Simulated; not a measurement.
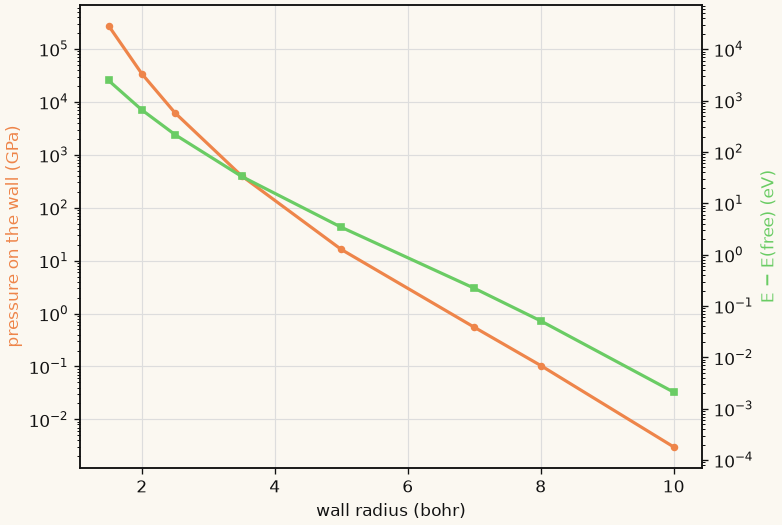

Ac²⁺ (Z = 89, 87 electrons); electrons: [Rn] 7s1 (high spin). It is put inside a hard spherical wall of varying radius. Method: scalar-relativistic Kohn-Sham, LDA (Slater exchange, VWN5 correlation), spin-polarised, spherical densities, finite nucleus; computed with the in-house radial solver. The plot shows the pressure on the wall (left axis) and the energy above the free species (right axis).

How do pressure and energy grow as the wall closes in?

The pressure grows from 0.0030 GPa at 10 bohr through 16 GPa at 5 bohr to 270000 GPa at 1.5 bohr, and the energy above the free species from 0.00210 eV through 3.42 eV to 2464 eV. The pressure is −dE/dV with V = 4πR³/3.

Timing: 11 timed runs behind this needed 0.34 to 0.39 s of wall time each (median 0.38 s), on one thread (processor not recorded).
